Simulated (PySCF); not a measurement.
## Run report: C₅H₆F₂O, NMR shielding calculation

The run: NMR shielding calculation of C₅H₆F₂O. Method and program: GIAO LDA/pcSseg-1 NMR shielding, non-relativistic, gas phase (PySCF 2.14.0).

The run did not end well. The geometry comes from this level: GFN2-xTB.

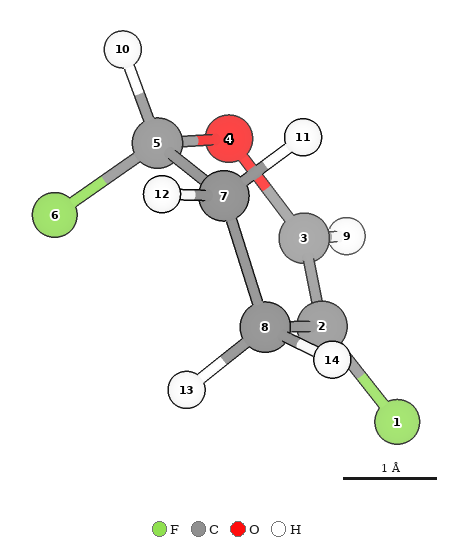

*The structure as given in the input (ball-and-stick view, seen at a tilt; atoms are numbered from 1 in the order of the input).*

Bond lengths as drawn: C–C 1.32 to 1.53 Å, C–F 1.35 to 1.38 Å, C–H 1.08 to 1.10 Å and C–O 1.37 to 1.38 Å.

### What the run reported

```tsv
quantity	value
outcome	not converged
total energy	−465.438458 hartree
HOMO	−5.72 eV
LUMO	−0.65 eV
dipole moment	2.31 D
hardware	1 CPU thread, shared host
wall time	17 s
peak memory	0.86 GiB
```

Some settings of this run were drawn to be unusual or wrong. The run did not converge. At least one of its steps failed, so the values that rest on that step are not results.

### Input file
```
{"job": {"kind": "nmr", "xc": "LDA", "basis": "pcSseg-1", "pop": true, "scf": {"aux": "cc-pvdz-ri", "max_cycle": 5}}, "charge": 0, "multiplicity": 1}
F      2.030177    -1.823570    -0.152029
C      1.143535    -0.806715    -0.049359
C      1.562174     0.399803     0.302835
O      0.728089     1.484174     0.423395
C     -0.562761     1.305755    -0.030527
F     -0.580836     1.458608    -1.406771
C     -1.154927    -0.061378     0.306599
C     -0.284577    -1.147776    -0.326576
H      2.586526     0.645132     0.526882
H     -1.155100     2.138243     0.371432
H     -1.163673    -0.161552     1.392756
H     -2.177459    -0.111184    -0.064968
H     -0.455424    -1.191095    -1.406651
H     -0.516423    -2.128917     0.090816
```

The first line tells a small driver script what to run in PySCF; the rest is the geometry in Å.

Command:
```bash
OMP_NUM_THREADS=1 python <driver script> task.json out
```

### The program's output
```
final grid: 122688 points
cycle   1  E = -465.3222420374  dE =  1.097e+00  |g| = 8.077e-01  |ddm| = 3.450e+00
cycle   2  E = -465.0665235766  dE =  2.557e-01  |g| = 1.465e+00  |ddm| = 1.791e+00
cycle   3  E = -465.4218603244  dE = -3.553e-01  |g| = 2.679e-01  |ddm| = 1.264e+00
cycle   4  E = -465.4356972245  dE = -1.384e-02  |g| = 1.163e-01  |ddm| = 3.290e-01
cycle   5  E = -465.4384584873  dE = -2.761e-03  |g| = 3.829e-02  |ddm| = 1.248e-01
SCF not converged, last energy = -465.4384584873
```
